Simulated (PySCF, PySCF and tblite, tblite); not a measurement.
# C₈H₁₁ClO: conformers and averaged spectra, part 2 of 2

PySCF and tblite. Atoms count from 0.

## (7) Averages: properties at KT2/pcSseg-1 in cyclohexane

Job settings and geometry (Å):

```
{"job": {"study": "conf", "smiles": "CO[C@@H]1[C@H]2C=C(Cl)[C@@H]1CC2", "search": {"seed": 4959, "n_embed": 60, "ff_keep": 14, "window": 1.5, "nmax": 4, "temps": [150, 180, 250, 298.15, 450], "t_ref": 298.15, "order": 0.0005, "w0": 100.0}, "level": {"nmr": {"xc": "KT2", "basis": "pcSseg-1", "solvent": "cyclohexane"}, "sp": {"xc": "PBE0", "basis": "def2-SVP", "solvent": "cyclohexane"}}, "kind": "conf"}, "charge": 0, "multiplicity": 1}
C      2.750971    -0.140256    -0.289961
O      1.599016    -0.552221     0.401766
C      0.577190     0.401926     0.421994
C     -0.616208    -0.043822     1.285797
C     -1.604765     1.043126     0.959828
C     -1.398572     1.371492    -0.312096
Cl    -2.261908     2.493810    -1.271709
C     -0.285692     0.521419    -0.858907
C     -0.846794    -0.915078    -0.956122
C     -1.071504    -1.304206     0.515473
H      3.488953    -0.928918    -0.156091
H      2.556396    -0.005286    -1.359628
H      3.142730     0.799885     0.117636
H      0.972776     1.381190     0.732577
H     -0.416675    -0.208307     2.340186
H     -2.358662     1.410066     1.629496
H      0.189952     0.890074    -1.763439
H     -1.762292    -0.942601    -1.544386
H     -0.108498    -1.564740    -1.422727
H     -0.444477    -2.146864     0.797959
H     -2.110857    -1.543744     0.731884
```

Log:

```text
conformer  sym    E(xTB)   E(DFT)   G(298.15 K)  weight  dipole/D
    1     C1      0.000    0.000    0.000   0.5684    1.387
    2     C1      0.153    0.150    0.163   0.4316    2.327

mean shielding (ppm) by class
class atoms           150 K      180 K      250 K   298.15 K      450 K
  0 C  0            126.857    126.871    126.891    126.899    126.915
  1 O  1            275.186    275.236    275.308    275.339    275.394
  2 C  2             90.495     90.497     90.499     90.499     90.501
  3 C  3            136.421    136.507     136.63    136.683    136.778
  4 C  4             58.474     58.478     58.484     58.486     58.491
  5 C  5             46.504     46.496     46.485     46.481     46.472
  6 Cl 6            741.922    741.997    742.107    742.153    742.237
  7 C  7            131.255     131.18    131.071    131.025    130.942
  8 C  8             161.88    161.855     161.82    161.804    161.777
  9 C  9            160.088     160.11    160.143    160.156    160.181
 10 H  10,11,12      28.048     28.048     28.049     28.049     28.049
 11 H  13            28.386     28.386     28.385     28.385     28.385
 12 H  14            28.795     28.788     28.778     28.774     28.767
 13 H  15            25.758     25.759      25.76     25.761     25.761
 14 H  16            28.954     28.961     28.971     28.975     28.982
 15 H  17            30.451     30.452     30.452     30.452     30.452
 16 H  18            29.728     29.724     29.719     29.717     29.713
 17 H  19            29.599     29.603     29.607     29.609     29.613
 18 H  20            30.516     30.516     30.516     30.516     30.515
```

Wall time 1.8 min (1 thread of AMD EPYC 7B13, shared host). This counts the runs that the step sums up.

The search (ETKDG and KDG, MMFF94s, GFN2-xTB) embedded 60 structures, kept 2 distinct ones after the force field and 2 after xTB; 2 were carried on (window 1.5 kcal/mol at the search's own energies). Energies: PBE0/def2-SVP in cyclohexane with D3(BJ).

Conformer by conformer (298 K):

| no. | group | mirror pair | ΔE xTB | ΔE DFT | ΔG | weight (%) | μ (D) | C0–O1–C2–C3 (°) | A, B, C (GHz) |
| --- | --- | --- | --- | --- | --- | --- | --- | --- | --- |
| 1 | C1 | no | 0.00 | 0.00 | 0.00 | 56.8 | 1.39 | -175 | 2.11, 0.80, 0.71 |
| 2 | C1 | no | 0.15 | 0.15 | 0.16 | 43.2 | 2.33 | -79 | 2.46, 0.73, 0.70 |

Energies in kcal/mol. ΔG holds xTB vibrations and rotation, symmetry numbers and mirror pairs.

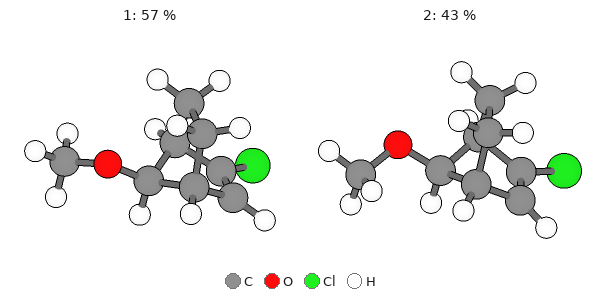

The conformers with their weights.

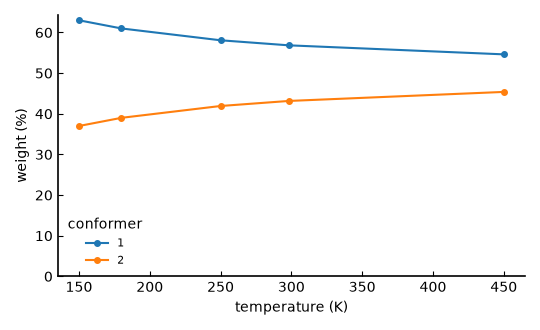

Weights against temperature.

How the weights hang on the way they are made:

| scheme | 1 | 2 | mean μ (D) |
| --- | --- | --- | --- |
| DFT free energy | 57 | 43 | 1.79 |
| DFT energy, symmetry counted | 56 | 44 | 1.80 |
| DFT energy alone | 56 | 44 | 1.80 |
| xTB energy, symmetry counted | 56 | 44 | 1.80 |
| xTB free energy | 57 | 43 | 1.79 |
| lowest conformer only | 100 | 0 | 1.39 |
| equal weights | 50 | 50 | 1.86 |

Shifts against references run at the same level ($^{13}$C TMS 185.9, $^{1}$H TMS 31.61 ppm of shielding), by class of atoms, at 298 K:

| atoms | environment | no. 1 | no. 2 | average |
| --- | --- | --- | --- | --- |
| C5 | fully substituted alkene carbon | 139.3 | 139.7 | 139.4 |
| C4 | alkene CH | 127.5 | 127.3 | 127.4 |
| C2 | sp3 CH bonded to O | 95.5 | 95.4 | 95.4 |
| C0 | methyl carbon bonded to O | 59.3 | 58.6 | 59.0 |
| C7 | allylic sp3 CH | 53.3 | 57.0 | 54.9 |
| C3 | allylic sp3 CH | 51.1 | 46.8 | 49.2 |
| C9 | sp3 CH2 in a ring | 26.3 | 25.1 | 25.8 |
| C8 | sp3 CH2 in a ring | 23.6 | 24.8 | 24.1 |
| H15 | hydrogen on an alkene CH | 5.87 | 5.83 | 5.85 |
| H10, H11, H12 | hydrogen on a methyl carbon bonded to O | 3.57 | 3.56 | 3.56 |
| H13 | hydrogen on an sp3 CH bonded to O | 3.22 | 3.24 | 3.23 |
| H14 | hydrogen on an allylic sp3 CH | 2.69 | 3.03 | 2.84 |
| H16 | hydrogen on an allylic sp3 CH | 2.78 | 2.45 | 2.64 |
| H19 | hydrogen on an sp3 CH2 in a ring | 2.07 | 1.91 | 2.00 |
| H18 | hydrogen on an sp3 CH2 in a ring | 1.82 | 2.00 | 1.90 |
| H17 | hydrogen on an sp3 CH2 in a ring | 1.17 | 1.15 | 1.16 |
| H20 | hydrogen on an sp3 CH2 in a ring | 1.09 | 1.10 | 1.10 |
| O1 | ether oxygen | 274.3 (σ) | 276.7 (σ) | 275.3 (σ) |
| Cl6 | chlorine bonded to C | 741 (σ) | 744 (σ) | 742 (σ) |

Effective distances for nuclear Overhauser effects, ⟨r⁻⁶⟩^(−1/6) over all pairs of two classes (Å): H17···H18 1.77; H19···H20 1.77; H18···H19 2.32; H17···H20 2.38; H14···H19 2.48; H16···H18 2.49; H14···H15 2.62; H13···H14 2.66.

## (8) Shieldings, conformer 1: WP04/pcSseg-1 in water

Job settings and geometry (Å):

```
{"job": {"xc": "WP04", "basis": "pcSseg-1", "solvent": "water", "kind": "nmr", "pop": false}, "charge": 0, "multiplicity": 1}
C      2.750971    -0.140256    -0.289961
O      1.599016    -0.552221     0.401766
C      0.577190     0.401926     0.421994
C     -0.616208    -0.043822     1.285797
C     -1.604765     1.043126     0.959828
C     -1.398572     1.371492    -0.312096
Cl    -2.261908     2.493810    -1.271709
C     -0.285692     0.521419    -0.858907
C     -0.846794    -0.915078    -0.956122
C     -1.071504    -1.304206     0.515473
H      3.488953    -0.928918    -0.156091
H      2.556396    -0.005286    -1.359628
H      3.142730     0.799885     0.117636
H      0.972776     1.381190     0.732577
H     -0.416675    -0.208307     2.340186
H     -2.358662     1.410066     1.629496
H      0.189952     0.890074    -1.763439
H     -1.762292    -0.942601    -1.544386
H     -0.108498    -1.564740    -1.422727
H     -0.444477    -2.146864     0.797959
H     -2.110857    -1.543744     0.731884
```

Log:

```text
coarse grid: 18224 points
cycle   1  E = -860.0453085984  dE =  1.412e+00  |g| = 9.621e-01  |ddm| = 4.318e+00
cycle   2  E = -859.8222376343  dE =  2.231e-01  |g| = 1.419e+00  |ddm| = 2.166e+00
cycle   3  E = -860.2209337650  dE = -3.987e-01  |g| = 2.035e-01  |ddm| = 1.565e+00
cycle   4  E = -860.2282376711  dE = -7.304e-03  |g| = 6.831e-02  |ddm| = 2.201e-01
cycle   5  E = -860.2291351480  dE = -8.975e-04  |g| = 3.161e-02  |ddm| = 8.857e-02
cycle   6  E = -860.2293484701  dE = -2.133e-04  |g| = 9.434e-03  |ddm| = 3.078e-02
cycle   7  E = -860.2293674348  dE = -1.896e-05  |g| = 2.653e-03  |ddm| = 8.733e-03
cycle   8  E = -860.2293689711  dE = -1.536e-06  |g| = 4.646e-04  |ddm| = 2.698e-03
final grid: 171712 points
cycle   9  E = -860.3336773845  dE = -1.157e-04  |g| = 1.237e-02  |ddm| = 6.503e-02
cycle  10  E = -860.3336332958  dE =  4.409e-05  |g| = 1.934e-02  |ddm| = 2.581e-02
cycle  11  E = -860.3337103345  dE = -7.704e-05  |g| = 1.727e-03  |ddm| = 1.671e-02
cycle  12  E = -860.3337108966  dE = -5.620e-07  |g| = 4.639e-04  |ddm| = 1.811e-03
cycle  13  E = -860.3337109375  dE = -4.097e-08  |g| = 1.326e-04  |ddm| = 4.928e-04
cycle  14  E = -860.3337109405  dE = -3.000e-09  |g| = 5.778e-05  |ddm| = 1.599e-04
cycle  15  E = -860.3337109413  dE = -7.426e-10  |g| = 1.680e-05  |ddm| = 5.211e-05
converged SCF energy = -860.3337109413

GIAO shielding tensors (ppm)
atom      isotropic    diamagn.    paramagn.     s11        s22        s33       span
  0 C      115.310     243.839    -128.528     83.539     91.414    170.977     87.437
  1 O      276.536     401.639    -125.104    253.894    255.966    319.746     65.852
  2 C       78.351     246.035    -167.683     42.053     62.667    130.334     88.281
  3 C      122.354     250.232    -127.878    115.227    119.138    132.697     17.470
  4 C       36.005     253.685    -217.680    -63.115     37.640    133.491    196.606
  5 C       25.665     259.842    -234.177    -71.517     54.020     94.493    166.010
  6 Cl     732.023    1150.308    -418.284    526.346    670.670    999.053    472.707
  7 C      118.991     249.444    -130.453    109.210    119.825    127.936     18.726
  8 C      147.780     249.655    -101.875    131.238    150.286    161.814     30.576
  9 C      145.794     249.974    -104.180    127.159    150.116    160.108     32.948
 10 H       28.410      27.904       0.507     24.298     25.572     35.361     11.063
 11 H       28.568      30.543      -1.974     24.082     26.894     34.729     10.647
 12 H       28.699      28.613       0.086     25.206     25.787     35.104      9.899
 13 H       28.688      33.251      -4.563     24.498     30.095     31.471      6.973
 14 H       29.335      32.059      -2.724     25.843     26.545     35.618      9.775
 15 H       26.010      32.203      -6.193     24.125     25.737     28.167      4.042
 16 H       29.186      33.143      -3.957     25.296     28.875     33.386      8.090
 17 H       30.762      30.050       0.712     26.096     28.424     37.767     11.671
 18 H       30.129      31.771      -1.642     26.729     27.175     36.483      9.753
 19 H       30.027      31.303      -1.276     26.618     26.893     36.571      9.953
 20 H       30.805      29.681       1.124     26.543     27.487     38.383     11.840
```

It took 41 s on 1 thread of AMD EPYC 7B13, shared host; peak memory 1.3 GiB.

In short: HOMO -8.04 eV, LUMO -1.93 eV; dipole 1.64 D.

## (9) Single-point energy, conformer 1: B97-D/6-31+G* in water

Changed since step 8:

```diff
@@ -1,2 +1,2 @@
-{"job": {"xc": "WP04", "basis": "pcSseg-1", "solvent": "water", "kind": "nmr", "pop": false}, "charge": 0, "multiplicity": 1}
+{"job": {"xc": "B97-D", "basis": "6-31+G*", "solvent": "water", "kind": "sp"}, "charge": 0, "multiplicity": 1}
 C      2.750971    -0.140256    -0.289961
```

Log:

```text
coarse grid: 18224 points
cycle   1  E = -846.5445072630  dE =  1.297e+00  |g| = 7.260e-01  |ddm| = 6.640e+00
cycle   2  E = -846.2619400900  dE =  2.826e-01  |g| = 1.345e+00  |ddm| = 1.563e+01
cycle   3  E = -846.6627900951  dE = -4.009e-01  |g| = 1.829e-01  |ddm| = 1.376e+01
cycle   4  E = -846.6697337146  dE = -6.944e-03  |g| = 7.089e-02  |ddm| = 6.422e-01
cycle   5  E = -846.6707945261  dE = -1.061e-03  |g| = 2.816e-02  |ddm| = 3.159e-01
cycle   6  E = -846.6709680692  dE = -1.735e-04  |g| = 1.106e-02  |ddm| = 9.004e-02
cycle   7  E = -846.6709965045  dE = -2.844e-05  |g| = 3.045e-03  |ddm| = 3.095e-02
cycle   8  E = -846.6709989979  dE = -2.493e-06  |g| = 5.889e-04  |ddm| = 9.910e-03
final grid: 171712 points
cycle   9  E = -846.5565025418  dE = -1.069e-04  |g| = 9.779e-03  |ddm| = 4.378e-01
cycle  10  E = -846.5564555534  dE =  4.699e-05  |g| = 1.680e-02  |ddm| = 1.097e-01
cycle  11  E = -846.5565264582  dE = -7.090e-05  |g| = 1.379e-03  |ddm| = 7.783e-02
cycle  12  E = -846.5565268985  dE = -4.403e-07  |g| = 2.832e-04  |ddm| = 6.268e-03
cycle  13  E = -846.5565269127  dE = -1.418e-08  |g| = 1.525e-04  |ddm| = 1.437e-03
cycle  14  E = -846.5565269179  dE = -5.211e-09  |g| = 3.144e-05  |ddm| = 4.849e-04
cycle  15  E = -846.5565269181  dE = -2.019e-10  |g| = 1.569e-05  |ddm| = 1.014e-04
converged SCF energy = -846.5565269181
```

It took 17 s on 1 thread of AMD EPYC 7B13, shared host; peak memory 0.95 GiB.

Key values: HOMO -5.64 eV, LUMO -0.66 eV; dipole 1.64 D.

## (10) Shieldings, conformer 2: WP04/pcSseg-1 in water

Job settings and geometry (Å):

```
{"job": {"xc": "WP04", "basis": "pcSseg-1", "solvent": "water", "kind": "nmr", "pop": false}, "charge": 0, "multiplicity": 1}
C      2.761162    -0.142323    -0.275402
O      1.485565    -0.267959    -0.850762
C      0.518030     0.561203    -0.273185
C     -0.093617     0.087048     1.068373
C     -1.249899     1.042654     1.181575
C     -1.677866     1.269237    -0.056925
Cl    -3.014986     2.204662    -0.563270
C     -0.828199     0.478032    -1.013535
C     -1.191357    -1.006694    -0.785770
C     -0.681828    -1.276765     0.640749
H      3.111795     0.896589    -0.312193
H      2.772384    -0.480576     0.766716
H      3.427153    -0.770599    -0.863807
H      0.890981     1.594640    -0.202893
H      0.563894     0.045528     1.932914
H     -1.661241     1.403055     2.105073
H     -0.842112     0.796380    -2.050888
H     -2.262530    -1.170620    -0.887689
H     -0.665294    -1.620223    -1.513563
H      0.102624    -2.031615     0.637327
H     -1.473580    -1.594711     1.316686
```

Log:

```text
coarse grid: 18224 points
cycle   1  E = -860.0459855276  dE =  1.414e+00  |g| = 9.629e-01  |ddm| = 4.318e+00
cycle   2  E = -859.8273309196  dE =  2.187e-01  |g| = 1.413e+00  |ddm| = 2.186e+00
cycle   3  E = -860.2226379642  dE = -3.953e-01  |g| = 1.951e-01  |ddm| = 1.563e+00
cycle   4  E = -860.2292839912  dE = -6.646e-03  |g| = 6.436e-02  |ddm| = 2.076e-01
cycle   5  E = -860.2300784917  dE = -7.945e-04  |g| = 2.926e-02  |ddm| = 8.340e-02
cycle   6  E = -860.2302583539  dE = -1.799e-04  |g| = 9.098e-03  |ddm| = 2.920e-02
cycle   7  E = -860.2302760018  dE = -1.765e-05  |g| = 2.652e-03  |ddm| = 8.487e-03
cycle   8  E = -860.2302775671  dE = -1.565e-06  |g| = 4.587e-04  |ddm| = 2.739e-03
final grid: 171712 points
cycle   9  E = -860.3334355340  dE = -1.098e-04  |g| = 1.151e-02  |ddm| = 7.319e-02
cycle  10  E = -860.3333967308  dE =  3.880e-05  |g| = 1.799e-02  |ddm| = 2.472e-02
cycle  11  E = -860.3334646732  dE = -6.794e-05  |g| = 1.605e-03  |ddm| = 1.608e-02
cycle  12  E = -860.3334651549  dE = -4.817e-07  |g| = 4.427e-04  |ddm| = 1.712e-03
cycle  13  E = -860.3334651914  dE = -3.656e-08  |g| = 1.305e-04  |ddm| = 4.671e-04
cycle  14  E = -860.3334651944  dE = -2.991e-09  |g| = 5.266e-05  |ddm| = 1.566e-04
cycle  15  E = -860.3334651950  dE = -6.212e-10  |g| = 1.606e-05  |ddm| = 4.878e-05
converged SCF energy = -860.3334651950

GIAO shielding tensors (ppm)
atom      isotropic    diamagn.    paramagn.     s11        s22        s33       span
  0 C      115.765     243.744    -127.980     83.413     92.721    171.160     87.747
  1 O      278.567     401.645    -123.078    252.603    262.252    320.846     68.243
  2 C       78.420     245.838    -167.418     41.999     62.950    130.311     88.312
  3 C      125.094     249.948    -124.855    114.547    123.217    137.517     22.969
  4 C       35.759     253.486    -217.728    -62.782     37.174    132.884    195.666
  5 C       25.992     260.291    -234.300    -72.223     54.355     95.843    168.066
  6 Cl     734.843    1150.036    -415.193    529.370    678.727    996.433    467.063
  7 C      116.683     249.279    -132.596    104.317    116.451    129.280     24.964
  8 C      146.799     250.026    -103.227    129.765    149.678    160.954     31.189
  9 C      146.722     249.553    -102.831    128.536    150.654    160.975     32.439
 10 H       28.726      28.598       0.129     25.018     25.938     35.223     10.206
 11 H       28.529      30.429      -1.900     23.962     26.728     34.896     10.934
 12 H       28.417      27.897       0.520     24.322     25.553     35.376     11.054
 13 H       28.678      33.238      -4.560     24.444     30.241     31.349      6.905
 14 H       28.982      32.964      -3.982     25.321     26.910     34.715      9.394
 15 H       26.023      32.325      -6.302     24.065     25.933     28.072      4.007
 16 H       29.536      32.389      -2.853     25.879     28.403     34.326      8.446
 17 H       30.763      29.753       1.009     26.080     28.442     37.766     11.686
 18 H       30.073      31.377      -1.304     26.626     27.114     36.478      9.852
 19 H       30.076      31.709      -1.633     26.477     27.205     36.546     10.069
 20 H       30.805      29.977       0.828     26.528     27.534     38.352     11.824
```

Run time: 41 s. Hardware: 1 thread of AMD EPYC 7B13, shared host; peak memory 1.3 GiB.

Key values: HOMO -8.03 eV, LUMO -1.93 eV; dipole 3.07 D.

## (11) Single-point energy, conformer 2: B97-D/6-31+G* in water

Changed since step 10:

```diff
@@ -1,2 +1,2 @@
-{"job": {"xc": "WP04", "basis": "pcSseg-1", "solvent": "water", "kind": "nmr", "pop": false}, "charge": 0, "multiplicity": 1}
+{"job": {"xc": "B97-D", "basis": "6-31+G*", "solvent": "water", "kind": "sp"}, "charge": 0, "multiplicity": 1}
 C      2.761162    -0.142323    -0.275402
```

Log:

```text
coarse grid: 18224 points
cycle   1  E = -846.5444850378  dE =  1.299e+00  |g| = 7.269e-01  |ddm| = 6.659e+00
cycle   2  E = -846.2688745761  dE =  2.756e-01  |g| = 1.335e+00  |ddm| = 2.529e+01
cycle   3  E = -846.6638421772  dE = -3.950e-01  |g| = 1.735e-01  |ddm| = 2.312e+01
cycle   4  E = -846.6700365537  dE = -6.194e-03  |g| = 6.725e-02  |ddm| = 6.312e-01
cycle   5  E = -846.6709960388  dE = -9.595e-04  |g| = 2.589e-02  |ddm| = 3.680e-01
cycle   6  E = -846.6711401633  dE = -1.441e-04  |g| = 1.052e-02  |ddm| = 9.257e-02
cycle   7  E = -846.6711657515  dE = -2.559e-05  |g| = 2.994e-03  |ddm| = 3.270e-02
cycle   8  E = -846.6711681757  dE = -2.424e-06  |g| = 5.735e-04  |ddm| = 1.035e-02
final grid: 171712 points
cycle   9  E = -846.5561290518  dE = -1.089e-04  |g| = 9.402e-03  |ddm| = 3.549e-01
cycle  10  E = -846.5560858328  dE =  4.322e-05  |g| = 1.590e-02  |ddm| = 1.217e-01
cycle  11  E = -846.5561519172  dE = -6.608e-05  |g| = 1.369e-03  |ddm| = 9.216e-02
cycle  12  E = -846.5561523668  dE = -4.496e-07  |g| = 2.831e-04  |ddm| = 7.665e-03
cycle  13  E = -846.5561523790  dE = -1.222e-08  |g| = 1.755e-04  |ddm| = 1.263e-03
cycle  14  E = -846.5561523871  dE = -8.105e-09  |g| = 3.552e-05  |ddm| = 4.593e-04
cycle  15  E = -846.5561523874  dE = -2.890e-10  |g| = 1.302e-05  |ddm| = 1.276e-04
converged SCF energy = -846.5561523874
```

It took 17 s on 1 thread of AMD EPYC 7B13, shared host; peak memory 0.95 GiB.

Key values: HOMO -5.61 eV, LUMO -0.67 eV; dipole 2.99 D.

## (12) Boltzmann average: properties at WP04/pcSseg-1 in water

Changed since step 7:

```diff
@@ -1,2 +1,2 @@
-{"job": {"study": "conf", "smiles": "CO[C@@H]1[C@H]2C=C(Cl)[C@@H]1CC2", "search": {"seed": 4959, "n_embed": 60, "ff_keep": 14, "window": 1.5, "nmax": 4, "temps": [150, 180, 250, 298.15, 450], "t_ref": 298.15, "order": 0.0005, "w0": 100.0}, "level": {"nmr": {"xc": "KT2", "basis": "pcSseg-1", "solvent": "cyclohexane"}, "sp": {"xc": "PBE0", "basis": "def2-SVP", "solvent": "cyclohexane"}}, "kind": "conf"}, "charge": 0, "multiplicity": 1}
+{"job": {"study": "conf", "smiles": "CO[C@@H]1[C@H]2C=C(Cl)[C@@H]1CC2", "search": {"seed": 4959, "n_embed": 60, "ff_keep": 14, "window": 1.5, "nmax": 4, "temps": [150, 180, 250, 298.15, 450], "t_ref": 298.15, "order": 0.0005, "w0": 100.0}, "level": {"nmr": {"xc": "WP04", "basis": "pcSseg-1", "solvent": "water"}, "sp": {"xc": "B97-D", "basis": "6-31+G*", "solvent": "water"}, "change": "WP04/pcSseg-1; solvent water; energies B97-D/6-31+G*", "top": 4}, "kind": "conf"}, "charge": 0, "multiplicity": 1}
 C      2.750971    -0.140256    -0.289961
```

Log:

```text
conformer  sym    E(xTB)   E(DFT)   G(298.15 K)  weight  dipole/D
    1     C1      0.000    0.000    0.000   0.6085    1.637
    2     C1      0.153    0.248    0.261   0.3915    2.988

mean shielding (ppm) by class
class atoms           150 K      180 K      250 K   298.15 K      450 K
  0 C  0            115.445    115.459    115.479    115.488    115.504
  1 O  1            277.139      277.2    277.291    277.331    277.402
  2 C  2             78.372     78.374     78.377     78.378     78.381
  3 C  3            123.168     123.25    123.373    123.427    123.523
  4 C  4             35.932     35.925     35.914     35.909       35.9
  5 C  5             25.762     25.772     25.787     25.793     25.805
  6 Cl 6            732.861    732.946    733.072    733.127    733.227
  7 C  7            118.305    118.236    118.132    118.087    118.006
  8 C  8            147.488    147.459    147.415    147.396    147.361
  9 C  9             146.07    146.098    146.139    146.157     146.19
 10 H  10,11,12      28.559     28.559     28.559     28.559     28.558
 11 H  13            28.685     28.684     28.684     28.684     28.683
 12 H  14             29.23      29.22     29.204     29.197     29.185
 13 H  15            26.014     26.014     26.015     26.015     26.016
 14 H  16             29.29       29.3     29.316     29.323     29.335
 15 H  17            30.762     30.762     30.762     30.762     30.762
 16 H  18            30.112     30.111     30.108     30.107     30.105
 17 H  19            30.042     30.043     30.045     30.046     30.048
 18 H  20            30.805     30.805     30.805     30.805     30.805
```

Run time: 1.9 min. Hardware: 1 thread of AMD EPYC 7B13, shared host. This counts the runs that the step sums up.

Against the first level, at 298 K (shieldings, ppm; largest changes first):

| atoms | KT2/pcSseg-1 in cyclohexane | WP04/pcSseg-1 in water | change |
| --- | --- | --- | --- |
| C4 | 58.5 | 35.9 | -22.6 |
| C5 | 46.5 | 25.8 | -20.7 |
| C8 | 161.8 | 147.4 | -14.4 |
| C9 | 160.2 | 146.2 | -14.0 |
| C3 | 136.7 | 123.4 | -13.3 |
| C7 | 131.0 | 118.1 | -12.9 |
| C2 | 90.5 | 78.4 | -12.1 |
| C0 | 126.9 | 115.5 | -11.4 |
| Cl6 | 742 | 733 | -9 |
| O1 | 275.3 | 277.3 | +2.0 |

Weights: from PBE0/def2-SVP in cyclohexane energies 1: 57 %, 2: 43 %; from B97-D/6-31+G* in water energies 1: 61 %, 2: 39 % (with a dispersion term where the level has one and the same thermal terms, so they don't follow from the SCF energies alone). Times: 1.8 min and 1.9 min.

## (13) Summary of results

What follows sums up all 2 parts.

| quantity | value |
| --- | --- |
| conformers | 2; the first in weight is no. 1 (C1), 57 % at 298 K |
| root-mean-square dipole | 1.85 D |
| averaged $^{13}$C shifts (KT2/pcSseg-1 in cyclohexane) | 139.4, 127.4, 95.4, 59.0, 54.9, 49.2, 25.8, 24.1 ppm |
| averaged $^{1}$H shifts (KT2/pcSseg-1 in cyclohexane) | 5.85, 3.56, 3.23, 2.84, 2.64, 2.00, 1.90, 1.16, 1.10 ppm |

**Reading.** At 298 K conformer 1 holds 57 % of the ensemble (63 % at 150 K, 55 % at 450 K). Among conformers over 5 %, C3 differs by 4.2 ppm, while the average moves by 0.4 ppm from 150 to 450 K. Going from KT2/pcSseg-1 in cyclohexane to WP04/pcSseg-1 in water moves C4 most, by 22.6 ppm of raw shielding; the energies behind both averages, dispersion terms included where typed, rank the same conformer first.
